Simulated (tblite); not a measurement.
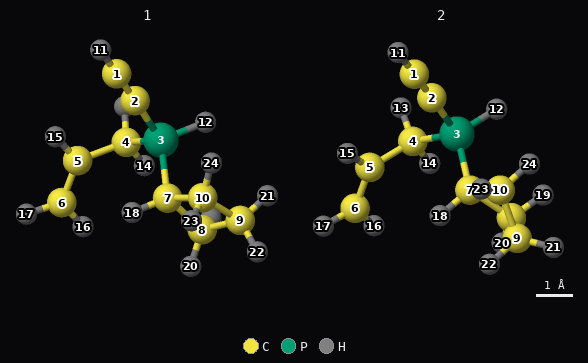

Two geometries of C₉H₁₄P (charge +1), drawn at one scale. One is the start of a relaxation, the other its converged end. The picture is a ball-and-stick view, seen at a tilt.

These are results of GFN2-xTB geometry optimisation, gas phase (tblite), not measurements. 

Q: Which geometry has the lower energy?

A: Structure 1 is the relaxed one. After 158 geometry steps the energy has fallen by 0.707 eV. The largest move after the best rigid fit is that of H22, 1.78 Å. Largest moves by element: H 1.78 Å, C 0.75 Å, P 0.25 Å. Near-neighbour distances that change, for instance: P3–C7 1.765 → 1.813 Å, C4–H14 1.125 → 1.094 Å, C10–H24 1.113 → 1.090 Å, P3–H12 1.403 → 1.381 Å. Among the angles between lasting bonds that change: C8–C7–H18 107.0° → 117.0°, P3–C7–H18 117.9° → 108.4°, H21–C9–H22 117.3° → 108.7°. Groups turn about C7–C10 by about 55°, C7–C8 by about 55°, C9–C10 by about 50°.
